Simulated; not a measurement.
**Ga2AsN: a changed input and its effect**

System: Ga2AsN (R3m, 8 atoms in the cell).
Method of run 1: DFT, r2SCAN, plane waves, PAW, no spin polarisation.

The structure was built on a prototype by a generator; it need not be a known phase. The geometry comes from this level: r2SCAN. Text and figures count atoms from 1; the logs count them from 0 in places.

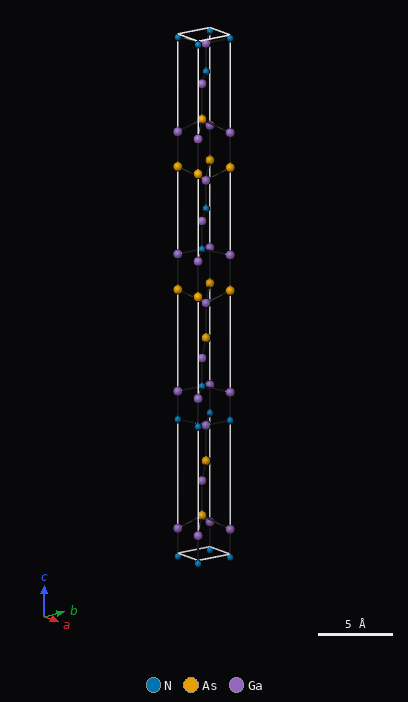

The structure (ball-and-stick view of the cell 3 times as large as that of the calculation, set on its symmetry axes, seen slightly off an axis). An atom can appear more than once, as a periodic image.

### Input file, run 1
```yaml
crystal:
  lattice:
    - [1.7984443784, 1.038332346, 11.9172051851]
    - [-1.7984443784, 1.038332346, 11.9172051851]
    - [0.0, -2.076664692, 11.9172051851]
  atoms:
    - { symbol: "N", position: [0.0064801539, 0.0064801539, 0.0064801539] }
    - { symbol: "N", position: [0.7425120492, 0.7425120492, 0.7425120492] }
    - { symbol: As, position: [0.4925063216, 0.4925063216, 0.4925063216] }
    - { symbol: As, position: [0.2555468617, 0.2555468617, 0.2555468617] }
    - { symbol: Ga, position: [0.6882837343, 0.6882837343, 0.6882837343] }
    - { symbol: Ga, position: [0.4239852526, 0.4239852526, 0.4239852526] }
    - { symbol: Ga, position: [0.1883868859, 0.1883868859, 0.1883868859] }
    - { symbol: Ga, position: [0.9522987407, 0.9522987407, 0.9522987407] }
kpoints:
  mp_grid: { grid: [6, 6, 6] }
hamiltonian:
  xc: r2scan
scf:
  occupations: { method: fermi_dirac, width: 0.02 }
  n_extra_bands: 6
output:
  forces: true
  stress: true
  eigenvalues: true
```

Command:
```bash
dft run input.yaml --threads 2 --pin off --max-ram 3686MiB --backend cpu --events-out ev --progress --plain --runs-dir out
```

Hardware: 2 threads of Arm Neoverse V2, 24 GiB of memory available, shared host.

### Output, shortened to warnings, some set-up lines, iterations and results (run 1)
```
Basis set: ecut = 500 eV, 3421 PW (Γ), FFT grids on a1−a3, a2−a3, a3, exchange–correlation on 108×108×360 points (64 copies of the dense FFT grid, shifted against one another)
Symmetry: 6 space group operations
k-points: 32 of 216 (time reversal used)
Initial density: superposition of atomic densities (neutral atoms: chi_scale 0, normalization atom), corrected by the library's trained network
[...]
SCF iter   1: F=—  HF=-25661.193491 eV  |F-HF|=—  |Δ(HF+E_count)|=         —  Δρ=1.04e-2  dr2=1.47e-1  dr2_τ=9.72e-2  ethr=1.77e-3  ⟨swp⟩=6.8  Hψ=6983  notcnv=0
SCF iter   2: F=—  HF=-25661.307961 eV  |F-HF|=—  |Δ(HF+E_count)|=   1.14e-1  Δρ=7.44e-3  dr2=7.20e-2  dr2_τ=1.99e-3  ethr=1.60e-4  ⟨swp⟩=3.1  Hψ=3756  notcnv=0  defer=39
SCF iter   3: F=—  HF=-25661.244147 eV  |F-HF|=—  |Δ(HF+E_count)|=   6.38e-2  Δρ=2.02e-3  dr2=6.17e-3  dr2_τ=1.33e-4  ethr=7.82e-5  ⟨swp⟩=3.0  Hψ=3058  notcnv=0  defer=38
SCF iter   4: F=—  HF=-25661.244357 eV  |F-HF|=—  |Δ(HF+E_count)|=   2.10e-4  Δρ=8.53e-4  dr2=5.66e-3  dr2_τ=6.23e-5  ethr=6.71e-6  ⟨swp⟩=2.9  Hψ=3348  notcnv=0  defer=38
SCF iter   5: F=—  HF=-25661.243539 eV  |F-HF|=—  |Δ(HF+E_count)|=   8.19e-4  Δρ=3.00e-4  dr2=4.26e-4  dr2_τ=1.26e-5  ethr=6.15e-6  ⟨swp⟩=2.3  Hψ=2093  notcnv=0  defer=38
SCF iter   6: F=—  HF=-25661.243499 eV  |F-HF|=—  |Δ(HF+E_count)|=   3.95e-5  Δρ=9.15e-5  dr2=9.89e-6  dr2_τ=1.70e-7  ethr=4.63e-7  ⟨swp⟩=2.0  Hψ=1922  notcnv=0  defer=38
SCF iter   7: F=—  HF=-25661.243521 eV  |F-HF|=—  |Δ(HF+E_count)|=   2.19e-5  Δρ=3.48e-5  dr2=1.06e-6  dr2_τ=3.92e-8  ethr=1.08e-8  ⟨swp⟩=2.0  Hψ=3134  notcnv=0  defer=38
SCF iter   8: F=—  HF=-25661.243522 eV  |F-HF|=—  |Δ(HF+E_count)|=   7.39e-7  Δρ=9.04e-6  dr2=1.92e-7  dr2_τ=4.13e-9  ethr=1.15e-9  ⟨swp⟩=2.0  Hψ=2777  notcnv=0  defer=38
SCF iter   9: F=-25661.243522 eV  HF=-25661.243522 eV  |F-HF|=1.85e-8  |Δ(HF+E_count)|=   1.17e-8  Δρ=3.12e-6  dr2=2.55e-8  dr2_τ=8.88e-10  ethr=1.09e-10  ⟨swp⟩=9.3  Hψ=6653  …
SCF 1 converged in 9 iterations: F = -25661.243522 eV  dr2 = 2.55e-8
SCF converged after 9 iterations
Free energy (F): -25661.243522 eV
Harris-Foulkes:  -25661.243522 eV  (|F-HF|=1.85e-8)
Internal energy: -25661.242336 eV  (E = F + TS)
E sigma→0 (E₀):  -25661.242929 eV
Entropy (-TS):   -0.001186 eV (-0.148 meV/atom)
Fermi energy:    9.899856 eV
--- Per-component energies (eV) ---
  E_band       = -680.020815
  E_kinetic    = 925.432126
  E_local      = -11776.372142  (includes V_loc(G=0)·N_el)
  E_nonlocal   = 464.905926
  E_hartree    = 5780.158469
  E_xc         = -515.851766
  E_vxc        = -574.042079  (∫ρ·V_xc dr)
  E_paw        = -11975.390070  (= ΣΔE_a)
  E_vpaw       = -1311.084110  (= ΣTr[D̂ρ^β])
  E_aug_tail   = -0.000143  (compensation charges beyond the density's cutoff)
  E_vtau       = 30.821672  (kinetic-family band-sum trace: ∫τ·v_τ [+ j·A + Jᵃ·Aᵃ] dr)
  E_ewald      = -8558.538511
  E_core_change = -5.586224  (= ΣΔE_core)
  E_smearing   = -0.001186  (= −TS)
  E_closure    = -0.000000  (closes the sum)
  Σ components = -25661.243522   (vs F -25661.243522, Δ=0.00e0)
--- Forces (eV/Å), atoms counted from 1 ---
  atom   1  N      0.00000000     0.00000000     0.03127179
  atom   2  N      0.00000000     0.00000000    -0.01978639
  atom   3  As     0.00000000     0.00000000     0.00026769
  atom   4  As     0.00000000     0.00000000     0.06793672
  atom   5  Ga     0.00000000    -0.00000000    -0.01709288
  atom   6  Ga     0.00000000    -0.00000000     0.08261908
  atom   7  Ga     0.00000000    -0.00000000    -0.03878250
  atom   8  Ga     0.00000000    -0.00000000    -0.10626234
  max |Σ_I F_I| component: 1.71e-4 eV/Å
--- Stress (GPa, compression-positive) ---
        0.057905       0.000000       0.000000
        0.000000       0.057905       0.000000
       -0.000000       0.000000      -0.275421
  P = ⅓ Tr σ = -0.0532 GPa (-0.532 kbar)
```

The input of run 2 differs as follows (lines with − go, lines with + come):
```diff
-    - [1.7984443784, 1.038332346, 11.9172051851]
-    - [-1.7984443784, 1.038332346, 11.9172051851]
-    - [0.0, -2.076664692, 11.9172051851]
+    - [1.7802770315, 1.0278434234, 11.7968211445]
+    - [-1.7802770315, 1.0278434234, 11.7968211445]
+    - [0.0, -2.0556868467, 11.7968211445]
```

Predict how the results change.

With the same functional and potentials, run 2 lies 5.2 meV per atom higher. The pressure goes from −0.05 to 3.51 GPa. The largest force goes from 0.106 to 0.201 eV/Å. The volume per atom goes from 16.69 to 16.19 Å³. The cell is scaled evenly with the atoms at fixed fractional positions, so −ΔP/Δ ln V estimates the bulk modulus midway between the two volumes: about 120 GPa. The number of SCF iterations is the same. The plane waves at Γ go from 3421 to 3319.

### Output, shortened to warnings, some set-up lines, iterations and results (run 2)
```
Basis set: ecut = 500 eV, 3319 PW (Γ), FFT grids on a1−a3, a2−a3, a3, exchange–correlation on 108×108×360 points (64 copies of the dense FFT grid, shifted against one another)
Symmetry: 6 space group operations
k-points: 32 of 216 (time reversal used)
Initial density: superposition of atomic densities (neutral atoms: chi_scale 0, normalization atom), corrected by the library's trained network
[...]
SCF iter   1: F=—  HF=-25661.141389 eV  |F-HF|=—  |Δ(HF+E_count)|=         —  Δρ=1.05e-2  dr2=1.47e-1  dr2_τ=1.10e-1  ethr=1.77e-3  ⟨swp⟩=6.8  Hψ=7000  notcnv=0
SCF iter   2: F=—  HF=-25661.266303 eV  |F-HF|=—  |Δ(HF+E_count)|=   1.25e-1  Δρ=7.52e-3  dr2=7.34e-2  dr2_τ=1.73e-3  ethr=1.60e-4  ⟨swp⟩=3.1  Hψ=3757  notcnv=0  defer=37
SCF iter   3: F=—  HF=-25661.202728 eV  |F-HF|=—  |Δ(HF+E_count)|=   6.36e-2  Δρ=2.07e-3  dr2=9.59e-3  dr2_τ=1.79e-4  ethr=7.97e-5  ⟨swp⟩=3.1  Hψ=3077  notcnv=0  defer=39
SCF iter   4: F=—  HF=-25661.202679 eV  |F-HF|=—  |Δ(HF+E_count)|=   4.87e-5  Δρ=1.04e-3  dr2=8.01e-3  dr2_τ=7.21e-5  ethr=1.04e-5  ⟨swp⟩=3.0  Hψ=3390  notcnv=0  defer=37
SCF iter   5: F=—  HF=-25661.201550 eV  |F-HF|=—  |Δ(HF+E_count)|=   1.13e-3  Δρ=3.02e-4  dr2=2.03e-4  dr2_τ=1.50e-5  ethr=8.71e-6  ⟨swp⟩=2.5  Hψ=2096  notcnv=0  defer=37
SCF iter   6: F=—  HF=-25661.201545 eV  |F-HF|=—  |Δ(HF+E_count)|=   4.64e-6  Δρ=9.60e-5  dr2=9.61e-6  dr2_τ=1.84e-7  ethr=2.21e-7  ⟨swp⟩=2.0  Hψ=3065  notcnv=0  defer=37
SCF iter   7: F=—  HF=-25661.201548 eV  |F-HF|=—  |Δ(HF+E_count)|=   2.95e-6  Δρ=3.61e-5  dr2=1.11e-6  dr2_τ=4.02e-8  ethr=1.04e-8  ⟨swp⟩=2.0  Hψ=3132  notcnv=0  defer=37
SCF iter   8: F=—  HF=-25661.201549 eV  |F-HF|=—  |Δ(HF+E_count)|=   7.93e-7  Δρ=1.02e-5  dr2=2.73e-7  dr2_τ=6.09e-9  ethr=1.21e-9  ⟨swp⟩=2.0  Hψ=2778  notcnv=0  defer=37
SCF iter   9: F=-25661.201549 eV  HF=-25661.201549 eV  |F-HF|=9.71e-9  |Δ(HF+E_count)|=   1.22e-8  Δρ=3.31e-6  dr2=2.15e-8  dr2_τ=7.35e-10  ethr=1.09e-10  ⟨swp⟩=9.4  Hψ=6849  …
SCF 1 converged in 9 iterations: F = -25661.201549 eV  dr2 = 2.15e-8
SCF converged after 9 iterations
Free energy (F): -25661.201549 eV
Harris-Foulkes:  -25661.201549 eV  (|F-HF|=9.71e-9)
Internal energy: -25661.200467 eV  (E = F + TS)
E sigma→0 (E₀):  -25661.201008 eV
Entropy (-TS):   -0.001083 eV (-0.135 meV/atom)
Fermi energy:    10.441777 eV
--- Per-component energies (eV) ---
  E_band       = -644.387546
  E_kinetic    = 929.721968
  E_local      = -11640.050239  (includes V_loc(G=0)·N_el)
  E_nonlocal   = 464.842135
  E_hartree    = 5728.403914
  E_xc         = -517.837891
  E_vxc        = -576.786070  (∫ρ·V_xc dr)
  E_paw        = -11974.817424  (= ΣΔE_a)
  E_vpaw       = -1309.819415  (= ΣTr[D̂ρ^β])
  E_aug_tail   = -0.000135  (compensation charges beyond the density's cutoff)
  E_vtau       = 30.894170  (kinetic-family band-sum trace: ∫τ·v_τ [+ j·A + Jᵃ·Aᵃ] dr)
  E_ewald      = -8645.876569
  E_core_change = -5.586224  (= ΣΔE_core)
  E_smearing   = -0.001083  (= −TS)
  E_closure    = -0.000000  (closes the sum)
  Σ components = -25661.201549   (vs F -25661.201549, Δ=0.00e0)
--- Forces (eV/Å), atoms counted from 1 ---
  atom   1  N      0.00000000     0.00000000     0.20119367
  atom   2  N      0.00000000     0.00000000     0.15202943
  atom   3  As    -0.00000000    -0.00000000    -0.15345619
  atom   4  As     0.00000000    -0.00000000    -0.07038276
  atom   5  Ga     0.00000000    -0.00000000    -0.19084452
  atom   6  Ga     0.00000000     0.00000000     0.07019552
  atom   7  Ga     0.00000000     0.00000000     0.10165433
  atom   8  Ga     0.00000000    -0.00000000    -0.11025032
  max |Σ_I F_I| component: 1.39e-4 eV/Å
--- Stress (GPa, compression-positive) ---
        3.396109       0.000000      -0.000000
        0.000000       3.396109       0.000000
       -0.000000       0.000000       3.729533
  P = ⅓ Tr σ = 3.5073 GPa (35.073 kbar)
```

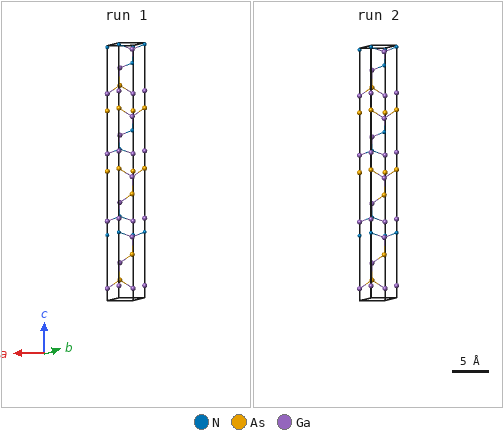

The two input geometries at one scale (ball-and-stick view of the cell 3 times as large as that of the calculation, set on its symmetry axes, seen at an oblique angle). The atoms keep their places relative to the cell (all moves are under 0.005 Å). The volume changes by −3.0 %, with a = b 3.597 → 3.561 Å (−1.0 %), c 35.752 → 35.390 Å (−1.0 %). Among the contacts that change: As–Ga 2.450 → 2.425 Å, As–Ga 2.401 → 2.377 Å, As–Ga 2.339 → 2.315 Å, Ga–N 2.146 → 2.124 Å.

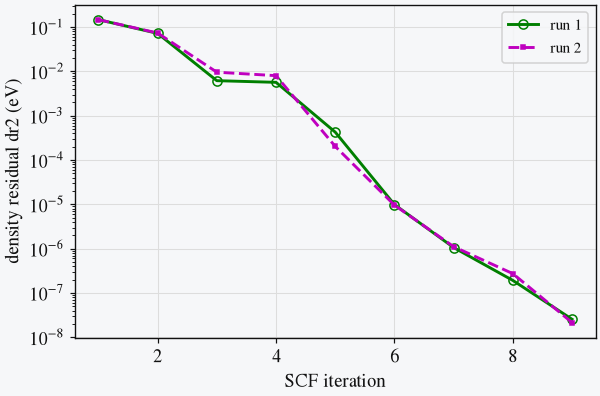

Convergence of the two runs: density residual dr2 against the SCF iteration. Run 1 takes 9 iterations in all, and run 2 takes 9.

### The two runs side by side

| quantity | run 1 | run 2 |
| --- | --- | --- |
| outcome | converged | converged |
| free energy per atom (eV) | −3207.6554 | −3207.6502 |
| gap on the mesh (eV) | 0.00 | 0.00 |
| pressure (GPa) | −0.05 | 3.51 |
| volume per atom (Å³) | 16.69 | 16.19 |
| largest force (eV/Å) | 0.106 | 0.201 |
| SCF iterations | 9 | 9 |
| irreducible k-points | 32 | 32 |
| plane waves at Γ | 3421 | 3319 |
| wall time (shared host) | 24 s | 29 s |
